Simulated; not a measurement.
# 2H-MoTe2 bilayer, 2H (AA'): dipole of the cell against applied field, fitted and tested on a withheld row

System: 2H-MoTe2 bilayer, 2H (AA'), 4 Te and 2 Mo in the cell. Cell as run: a = 3.440, b = 3.440, c = 28.295 Å, angles 90.0, 90.0, 120.0°, 6 atoms. From the study “2H-MoTe2 bilayer (2H stacking) in a perpendicular field”.

Method: plane-wave DFT, PBEsol-D3(BJ), built-in PAW; response to a field along the normal, atoms held. Semilocal functionals give gaps that are too small, and excitons are not included. Spin-orbit coupling is left out, which matters for the bands of elements this heavy.

Computed values, one withheld:

| applied field (V/Å) | dipole of the cell (e·Å) |
| --- | --- |
| -0.2 | -0.1425 |
| -0.1 | -0.0713 |
| 0 | 0.0000 |
| 0.1 | ? |
| 0.2 | 0.1425 |
| 0.35 | 0.2495 |

**Question.** What dipole of the cell should the row at applied field = 0.1 V/Å hold? Fit a suitable law to the other rows.

**Law.** In a weak field the induced dipole is proportional to the field, so the points should lie on a straight line whose intercept is the permanent dipole. In symbols, p = c0 + c1 F, with dipole of the cell in e·Å.

**Fit.** Least squares on 5 rows: the means are 0.05 for F and 0.03564 for the value; the sums about the means are Sxx = 0.2 and Sxy = 0.142545. So c1 = Sxy/Sxx = 0.712725 and c0 = 0.03564 − c1 × 0.05 = 3.7500e-6.

| applied field (V/Å) | computed | fit | computed − fit |
| --- | --- | --- | --- |
| -0.2 | -0.1425 | -0.14254 | 0.00004 |
| -0.1 | -0.0713 | -0.07127 | -0.00003 |
| 0 | 0.0000 | 0.00000 | 0.00000 |
| 0.2 | 0.1425 | 0.14255 | -0.00005 |
| 0.35 | 0.2495 | 0.24946 | 0.00004 |

The slope, 0.713 e Å²/V, is the response of the cell; times 14.40 eV Å it is a polarisability volume α of 10.3 Å³. Over the cell's area of 10.25 Å², 4πα/A = 12.6 Å, which in a slab model is d (1 − 1/ε).

**Prediction.** At applied field = 0.1 V/Å the law predicts 0.07128 e·Å. The computed value is 0.0713 e·Å, within one unit of its last digit of the prediction. The row lies between fitted rows, so this is an interpolation. The miss is of the size of the rounding of the printed values.

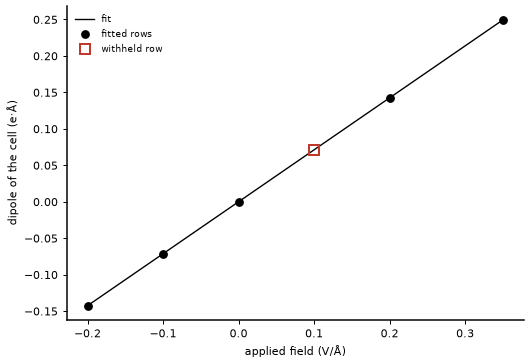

The rows, the fitted law and the withheld row.

Wall times in the study that this comes from, which may hold more runs than are used here (PBEsol-D3(BJ), Te2Mo, 6 atoms, k-mesh 18×18×1, cutoff 420 eV), all on 4 threads of Arm Neoverse V2, shared host:

| run | runs | wall time |
| --- | --- | --- |
| SCF, bands and DOS | 2 | 39 to 43 s each |
| SCF and bands | 4 | 34 to 35 s each |

[Hosts, paths, dates, database ids (printed as entryN), source tags and the programs' standing remarks are cut or masked in the printed files.]

[Maps of the electrostatic potential energy from the program leave out the sawtooth potential of an applied field or a dipole correction, so their vacuum need not be flat; planar profiles and work functions include it.]
